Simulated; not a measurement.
```sh
dft run in.yaml --threads 2 --pin off --events-out ev --progress --plain --max-ram 4352MiB
```

```yaml
crystal:
  periodic: [false, false, false]
  atoms:
    - {symbol: C, position_ang: [0.454252, -0.771939, 0.554467]}
    - {symbol: Si, position_ang: [-0.282840, 0.480301, -0.345100]}
    - {symbol: H, position_ang: [0.921953, -1.566016, 1.124939]}
    - {symbol: H, position_ang: [-1.570019, 0.114007, -0.963558]}
    - {symbol: H, position_ang: [0.476654, 1.743648, -0.370748]}
basis:
  gaussian: {orbitals: def2-TZVPP}
total_charge: 1
hamiltonian: {xc: {name: wB97M-V}}
```

Describe the molecule in this file.

Formula CH3Si(+). The point group is C2v. All atoms lie on one plane. Coordination: 1 C linear; 1 Si trigonal planar.

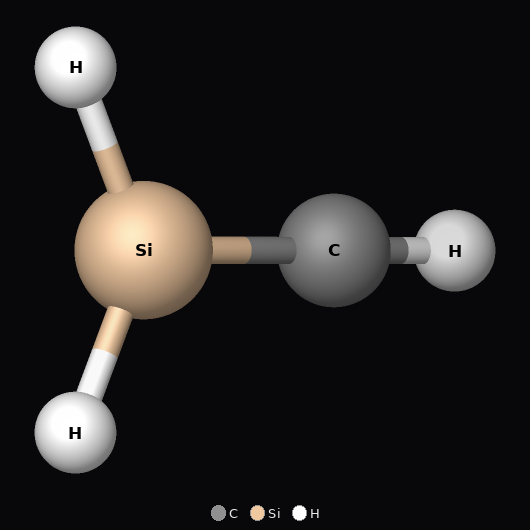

The wB97M-V/def2-TZVPP run behind this (5 atoms in its input) took 3.6 s on 2 threads of Arm Neoverse V2. The host was shared, so the time is rough. The program was a development build.
